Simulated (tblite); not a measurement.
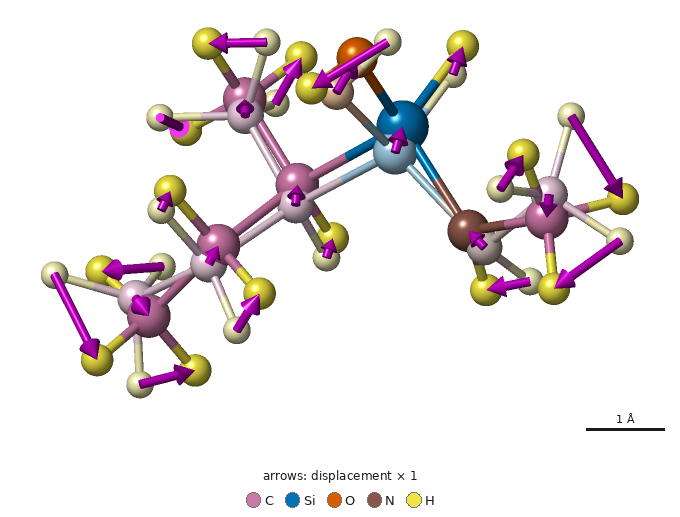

A relaxation of C₅H₁₅NOSi. The starting structure is drawn faded, the final one solid; purple arrows show the displacements, at their true length. The two geometries are superimposed by the best rigid fit.

A ball-and-stick model, seen at a tilt.

The calculation used GFN2-xTB geometry optimisation, gas phase in tblite. 

Question: Atoms of which element are displaced furthest, and by how much?

Answer: Hydrogen: up to 1.42 Å, against 0.57 Å for oxygen.

Question: What happened in the run?

Answer: The energy falls by 29.0 kcal/mol in 175 geometry steps. The largest move after the best rigid fit is that of an H atom, 1.42 Å. Largest moves by element: H 1.42 Å, O 0.57 Å, C 0.40 Å, Si 0.37 Å, N 0.30 Å. Among the contacts that change: O–Si 1.716 → 1.628 Å, C–Si 1.824 → 1.908 Å, N–Si 1.792 → 1.724 Å, C–H 1.137 → 1.088 Å. Among the angles between lasting bonds that change: Si–N–C 106.5° → 121.6°, Si–O–H 106.5° → 120.2°, N–Si–H 108.5° → 117.9°. Groups turn about O–Si by about 140°, C–C by about 55°, C–C by about 45°. Cost: 2.6 s on 1 thread of Arm Neoverse N1 (shared host).
